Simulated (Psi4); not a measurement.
**B2PLYP/def2-SVP (density fitting for correlation) run of C2F6O (SMILES FC(F)(F)OC(F)(F)F)**

What is the vertical ionisation energy of C2F6O at B2PLYP/def2-SVP (density fitting for correlation)? The job is set up through a Python script.

The results are computed with Psi4 1.11.

### Step 1. The system as given

C2F6O: 9 atoms, total charge 0, spin state singlet. SMILES: `FC(F)(F)OC(F)(F)F`. Geometry: relaxed at PBE0-D4/def2-TZVP.

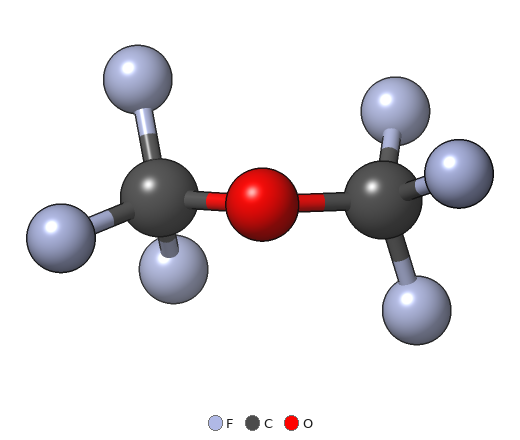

Viewed from a chosen angle; fluorine light blue, carbon dark grey, oxygen red.

### Step 2. The energy at B2PLYP/def2-SVP (density fitting for correlation)

The input, calc.py:

```python
import psi4

psi4.set_memory(2200000000)
psi4.set_num_threads(1)
psi4.set_output_file('psi4.out', False)

mol = psi4.geometry("""
0 1
F      3.92437535    -0.72661859    -1.88925369
C      1.46975339    -0.81161847    -1.49492454
F      0.30211052     0.57315393    -3.22438299
F      0.69424758    -3.17914295    -1.72917499
O      1.07837221     0.07857481     0.90687957
C     -1.29058846     0.82467648     1.64559241
F     -1.25876547     0.92052339     4.13109249
F     -1.85213947     3.09491786     0.75555030
F     -3.06734675    -0.77444756     0.89862146
units au
symmetry c1
""")

psi4.set_options({
    'basis': 'def2-SVP',
    'puream': True,
    'e_convergence': 1e-09,
    'd_convergence': 1e-08,
    'scf_type': 'pk',
    'dft_radial_points': 99,
    'dft_spherical_points': 590,
    'num_frozen_docc': 9,
})

energy_value = psi4.energy("b2plyp")
print(f'total energy {energy_value:.8f} hartree = {energy_value * 27.211386:.5f} eV')
for k, v in sorted(psi4.core.scalar_variables().items()):
    print(f'{k:45s} {v:18.10f}')
```

Run with:

```bash
python calc.py
```

psi4.out:

```text
[...]
  Running in c1 symmetry.
[...]
  Nuclear repulsion =  565.577163981826175
[...]
  Multiplicity = 1
[...]
  Nalpha       = 37
  Nbeta        = 37
[...]
    Number of basis functions: 126
[...]
   @RKS iter   1:  -748.65211010695623   -4.90040e-02   6.37356e-03 ADIIS/DIIS
[...]
   @RKS iter  10:  -748.87405524808264   -1.40972e-11   4.92374e-09 DIIS
[...]
    Orbital Energies [Eh]
    ---------------------
    Doubly Occupied:
       1A    -25.436995     2A    -25.436930     3A    -25.431547
       4A    -25.431521     5A    -25.430620     6A    -25.430542
       7A    -19.843604     8A    -10.981226     9A    -10.981215
      10A     -1.538875    11A     -1.521416    12A     -1.426148
      13A     -1.424372    14A     -1.420761    15A     -1.418219
      16A     -1.290013    17A     -0.908137    18A     -0.820661
      19A     -0.782887    20A     -0.759427    21A     -0.755959
      22A     -0.735638    23A     -0.728777    24A     -0.656183
      25A     -0.621039    26A     -0.615224    27A     -0.610015
      28A     -0.604536    29A     -0.580052    30A     -0.579219
      31A     -0.563355    32A     -0.560408    33A     -0.556343
      34A     -0.546188    35A     -0.545599    36A     -0.524573
[...]
  @RKS Final Energy:  -748.87405524808264
   => Energetics <=
    Nuclear Repulsion Energy =            565.5771639818261747
    One-Electron Energy =               -2164.6317899323448728
    Two-Electron Energy =                 889.5490295634579070
    DFT Exchange-Correlation Energy =     -39.3684588610219279
    Empirical Dispersion Energy =           0.0000000000000000
    VV10 Nonlocal Energy =                  0.0000000000000000
    Total Energy =                       -748.8740552480826409
[...]
 Multipole Moments:
 ------------------------------------------------------------------------------------
     Multipole            Electronic (a.u.)      Nuclear  (a.u.)        Total (a.u.)
 ------------------------------------------------------------------------------------
 L = 1.  Multiply by 2.5417464519 to convert [e a0] to [Debye]
 Dipole X            :         -0.5617224            0.5431886           -0.0185338
 Dipole Y            :         -0.0409354            0.0395780           -0.0013574
 Dipole Z            :         -0.4723914            0.4568062           -0.0155852
 Magnitude           :                                                    0.0242537
[...]
```

Standard output:

```text
total energy -749.36748030 hartree = -20391.32776 eV
B2PLYP DOUBLE-HYBRID CORRECTION ENERGY             -0.4934250525
B2PLYP TOTAL ENERGY                              -749.3674803005
CURRENT ENERGY                                   -749.3674803005
CURRENT REFERENCE ENERGY                         -748.8740552481
DD SOLVATION ENERGY                                 0.0000000000
DFT FUNCTIONAL TOTAL ENERGY                      -748.8740552481
DFT TOTAL ENERGY                                 -749.3674803005
DFT VV10 ENERGY                                     0.0000000000
DFT XC ENERGY                                     -39.3684588610
DOUBLE-HYBRID CORRECTION ENERGY                    -0.4934250525
GRID ELECTRONS ALPHA                               36.9999997442
GRID ELECTRONS BETA                                36.9999997442
GRID ELECTRONS TOTAL                               73.9999994884
NUCLEAR REPULSION ENERGY                          565.5771639818
ONE-ELECTRON ENERGY                             -2164.6317899323
PCM POLARIZATION ENERGY                             0.0000000000
PE ENERGY                                           0.0000000000
SCF ITERATION ENERGY                             -748.8740552481
SCF ITERATIONS                                     10.0000000000
SCF TOTAL ENERGY                                 -748.8740552481
TWO-ELECTRON ENERGY                               889.5490295635
XC GRID RADIAL POINTS                              99.0000000000
XC GRID SPHERICAL POINTS                          590.0000000000
XC GRID TOTAL POINTS                           495012.0000000000
```

It took 25 s on 1 thread of Intel Xeon Platinum 8375C at 2.90GHz (Ice Lake), shared host; peak memory 0.87 GiB.

### Step 3. The doublet cation

The input, c2f6o.xyz:

```xyz
9
C2F6O
F      2.076690    -0.384510    -0.999750
C      0.777760    -0.429490    -0.791080
F      0.159870     0.303300    -1.706270
F      0.367380    -1.682330    -0.915040
O      0.570650     0.041580     0.479900
C     -0.682950     0.436400     0.870810
F     -0.666110     0.487120     2.186080
F     -0.980110     1.637760     0.399820
F     -1.623170    -0.409820     0.475530
```

The input, run.py:

```python
import psi4

psi4.set_memory('2200 MB')
psi4.set_num_threads(1)
psi4.set_output_file('psi4.out', False)

with open('c2f6o.xyz') as f:
    atoms = ''.join(f.readlines()[2:])
geom = psi4.geometry('1 2\n' + atoms + 'symmetry c1')

psi4.set_options({
    'reference': 'uks',
    'puream': True,
    'e_convergence': 1e-09,
    'd_convergence': 1e-08,
    'scf_type': 'pk',
    'dft_radial_points': 99,
    'dft_spherical_points': 590,
    'num_frozen_docc': 9,
    'maxiter': 100,
})

energy_value = psi4.energy("b2plyp/def2-SVP", molecule=geom)
print(f'b2plyp/def2-SVP energy: {energy_value:.10f} Eh')
```

Run with:

```bash
python run.py
```

psi4.out:

```text
[...]
  Running in c1 symmetry.
[...]
  Nuclear repulsion =  565.577163654716855
[...]
  Multiplicity = 2
[...]
  Nalpha       = 37
  Nbeta        = 36
[...]
    Number of basis functions: 126
[...]
   @UKS iter   1:  -748.10070111785058    5.02405e-01   6.39166e-03 DIIS/ADIIS
[...]
   @UKS iter  15:  -748.35267543438636   -2.55795e-11   7.99996e-09 DIIS
[...]
   @S^2 Observed:                7.563435517E-01
[...]
    Orbital Energies [Eh]
    ---------------------
    Alpha Occupied:
       1A    -25.695315     2A    -25.695237     3A    -25.689526
       4A    -25.689460     5A    -25.672935     6A    -25.672909
       7A    -20.313329     8A    -11.255013     9A    -11.254998
      10A     -1.824971    11A     -1.773496    12A     -1.685015
      13A     -1.678421    14A     -1.673376    15A     -1.666295
      16A     -1.665182    17A     -1.247616    18A     -1.081543
      19A     -1.078246    20A     -1.041287    21A     -1.034524
      22A     -0.984449    23A     -0.971486    24A     -0.945095
      25A     -0.934676    26A     -0.870731    27A     -0.859112
      28A     -0.851322    29A     -0.848161    30A     -0.840776
      31A     -0.826148    32A     -0.811622    33A     -0.808729
      34A     -0.806205    35A     -0.796687    36A     -0.785459
[...]
  @UKS Final Energy:  -748.35267543438636
   => Energetics <=
    Nuclear Repulsion Energy =            565.5771636547168555
    One-Electron Energy =               -2144.7959826654700919
    Two-Electron Energy =                 870.0007003881755736
    DFT Exchange-Correlation Energy =     -39.1345568118087641
    Empirical Dispersion Energy =           0.0000000000000000
    VV10 Nonlocal Energy =                  0.0000000000000000
    Total Energy =                       -748.3526754343863558
[...]
 Multipole Moments:
 ------------------------------------------------------------------------------------
     Multipole            Electronic (a.u.)      Nuclear  (a.u.)        Total (a.u.)
 ------------------------------------------------------------------------------------
 L = 1.  Multiply by 2.5417464519 to convert [e a0] to [Debye]
 Dipole X            :         -0.1347881            0.5431886            0.4084006
 Dipole Y            :         -0.0098031            0.0395780            0.0297748
 Dipole Z            :         -0.1133433            0.4568062            0.3434629
 Magnitude           :                                                    0.5344570
[...]
```

The script printed:

```text
b2plyp/def2-SVP energy: -748.8469994851 Eh
```

Wall time 50 s (1 thread of Intel Xeon Platinum 8375C at 2.90GHz (Ice Lake), shared host); peak memory 0.88 GiB.

### Step 4. Results

Level: B2PLYP/def2-SVP (density fitting for correlation), 9 core orbitals frozen.

| quantity | value |
| --- | --- |
| singlet C2F6O: total energy | -749.36748 Eh |
| singlet C2F6O: HOMO energy (SCF part's orbitals) | -13.36 eV |
| singlet C2F6O: LUMO energy (SCF part's orbitals) | 5.83 eV |
| singlet C2F6O: HOMO–LUMO gap (SCF part's orbitals) | 19.19 eV |
| doublet cation: total energy | -748.84700 Eh |
| doublet cation: HOMO energy (SCF part's orbitals) (highest over α and β) | -21.28 eV |
| doublet cation: LUMO energy (SCF part's orbitals) (lowest over α and β) | -15.00 eV |
| doublet cation: ⟨S²⟩ | 0.756 |
| vertical ionisation energy (to the doublet cation) | 14.163 eV |

What this shows: The vertical ionisation energy comes to 14.16 eV (327 kcal/mol). −ε(HOMO) before ionisation, 13.36 eV, is 0.80 eV below this ionisation energy.
